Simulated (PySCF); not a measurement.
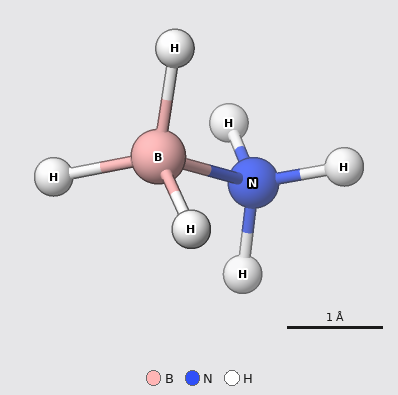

Figure 1. The input geometry (ball-and-stick view, seen at a tilt).

**BNH6: NMR shielding calculation**

- system: BNH6 (borane ammonia), SMILES [BH3-][NH3+]
- method: GIAO PBE0/pcSseg-1 NMR shielding, non-relativistic, gas phase (PySCF 2.14.0)

The geometry comes from this level: GFN2-xTB. Figures and captions count atoms from 1; the log counts them from 0 in places.

### The program's output
```
coarse grid: 5872 points
cycle   1  E = -83.0391189161  dE = -5.583e-02  |g| = 3.439e-01  |ddm| = 2.079e+00
cycle   2  E = -83.0585461308  dE = -1.943e-02  |g| = 2.681e-01  |ddm| = 6.652e-01
cycle   3  E = -83.0822891512  dE = -2.374e-02  |g| = 2.449e-02  |ddm| = 2.787e-01
cycle   4  E = -83.0824295288  dE = -1.404e-04  |g| = 1.250e-02  |ddm| = 2.738e-02
cycle   5  E = -83.0824606375  dE = -3.111e-05  |g| = 2.464e-03  |ddm| = 7.499e-03
cycle   6  E = -83.0824618206  dE = -1.183e-06  |g| = 1.632e-04  |ddm| = 1.534e-03
final grid: 54432 points
cycle   7  E = -83.0895868806  dE = -2.344e-05  |g| = 5.851e-03  |ddm| = 1.547e-02
cycle   8  E = -83.0895845927  dE =  2.288e-06  |g| = 6.942e-03  |ddm| = 8.749e-03
cycle   9  E = -83.0895951087  dE = -1.052e-05  |g| = 5.377e-04  |ddm| = 4.364e-03
cycle  10  E = -83.0895951844  dE = -7.566e-08  |g| = 8.284e-05  |ddm| = 4.418e-04
cycle  11  E = -83.0895951862  dE = -1.788e-09  |g| = 9.767e-06  |ddm| = 6.835e-05
cycle  12  E = -83.0895951862  dE = -2.095e-11  |g| = 9.444e-07  |ddm| = 9.840e-06
```

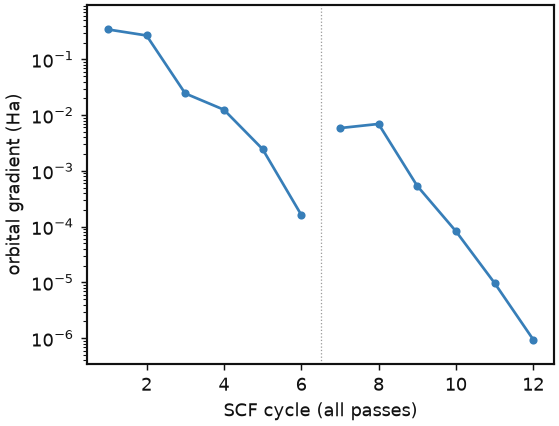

Figure 2. Convergence of the self-consistent field: orbital gradient against the SCF cycle. The dotted line marks the change from a coarse to the final integration grid. The first 6 cycles use a coarse grid, the final grid takes over at cycle 7, and the field converges after 12 cycles in all.

```
converged SCF energy = -83.0895951862

GIAO shielding tensors (ppm)
atom      isotropic    diamagn.    paramagn.     s11        s22        s33       span
  0 B      125.596     189.646     -64.050    111.323    111.335    154.129     42.806
  1 N      230.457     315.153     -84.696    215.104    238.067    238.200     23.096
  2 H       29.599      30.321      -0.722     27.069     28.198     33.530      6.461
  3 H       29.601      30.330      -0.729     27.070     28.197     33.536      6.466
  4 H       29.599      30.327      -0.728     27.068     28.197     33.532      6.465
  5 H       29.009      29.886      -0.877     22.655     25.565     38.809     16.154
  6 H       29.002      29.876      -0.874     22.633     25.575     38.798     16.165
  7 H       29.002      29.912      -0.911     22.631     25.577     38.797     16.166
```

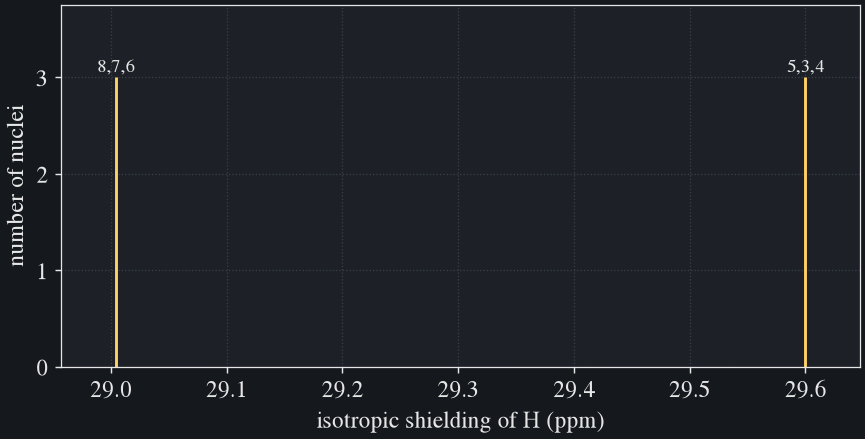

Figure 3. Isotropic shieldings of the hydrogen nuclei in this fixed geometry, labelled by atom number; shielding grows to the right, so chemical shift grows to the left. The least shielded is H8 (29.0 ppm), the most shielded H4 (29.6 ppm).

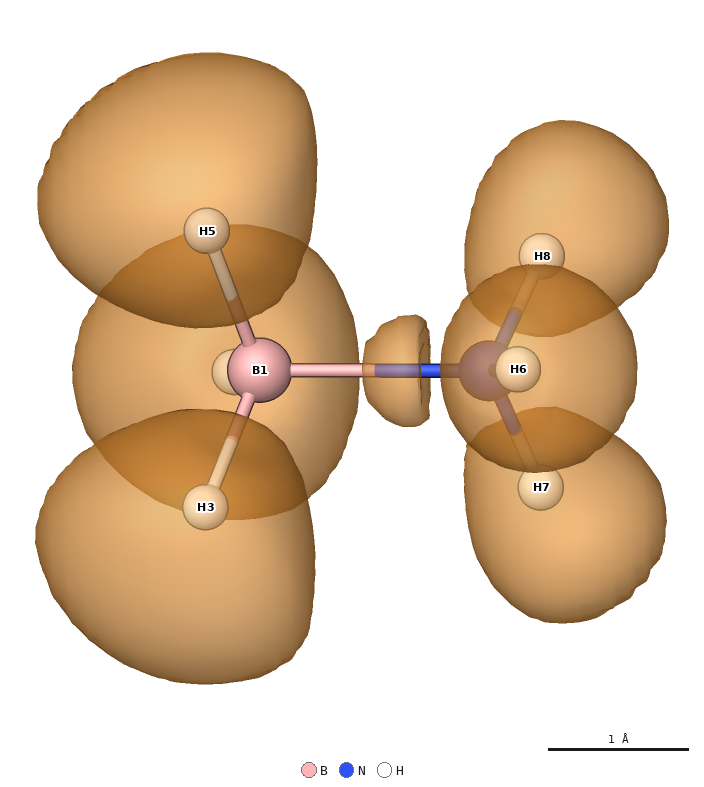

Figure 4. Isosurface of the ELF at 0.85 (orange), seen face on. Core shells and regions of very low density are left out. The ELF exceeds this value in one region between bonded B–N atoms (shared pairs) and six regions around hydrogen nuclei. Values along some short contacts: N–H (1.01 Å): the ELF climbs to about 1 towards the hydrogen, as it does in any bond to H (a covalent bond by its length).

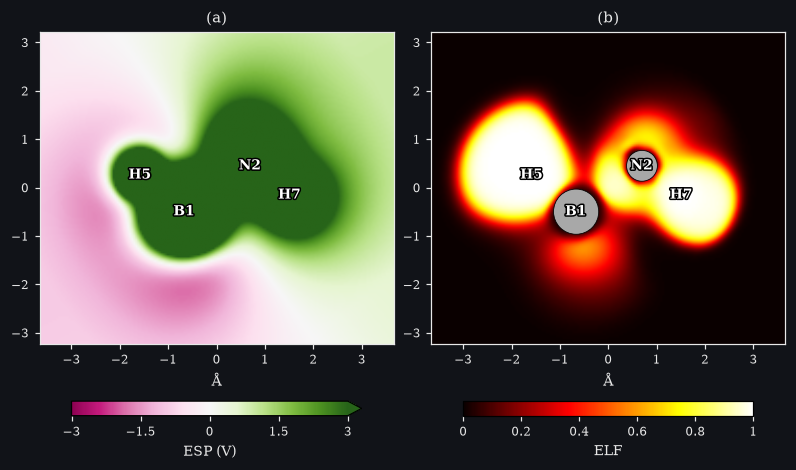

Figure 5. (a) molecular electrostatic potential; (b) ELF on the plane of atoms B1, N2 and H7. Grey discs, where drawn, cover atomic cores. Atoms in the plane: B, N and H. B–N (1.66 Å): the ELF peaks at about 0.95 between the atoms, which marks a shared but strongly polarised pair. N–H (1.01 Å): the ELF climbs to about 1 towards the hydrogen (a covalent bond by its length). B–H (1.19 Å): the ELF climbs to about 1 towards the hydrogen; a covalent bond by its length.

The run was set up as follows.

### The input
```
{"job": {"kind": "nmr", "xc": "PBE0", "basis": "pcSseg-1", "pop": false}, "charge": 0, "multiplicity": 1}
B      0.830342    -0.084073    -0.008577
N     -0.818443     0.093833    -0.015905
H      1.246775     0.764227    -0.732782
H      1.033906    -1.184959    -0.413705
H      1.162479     0.064819     1.125076
H     -1.046543     1.020875     0.322480
H     -1.151351    -0.026232    -0.964891
H     -1.220936    -0.610840     0.590044
```

The first line tells a small driver script what to run in PySCF; the rest is the geometry in Å.

Command:
```bash
OMP_NUM_THREADS=1 python <driver script> task.json out
```

### Key numbers

- outcome: converged
- total energy: −83.089595 hartree
- HOMO: −7.81 eV
- LUMO: 0.29 eV
- dipole moment: 5.51 D
- isotropic shielding, B: 125.6 ppm
- isotropic shielding, N: 230.5 ppm
- isotropic shielding, H: 29.0 to 29.6 ppm
- hardware: 1 CPU thread, shared host
- wall time: 3 s
- peak memory: 0.31 GiB

Hardware: one thread of Arm Neoverse V1. The machine was shared with other jobs.
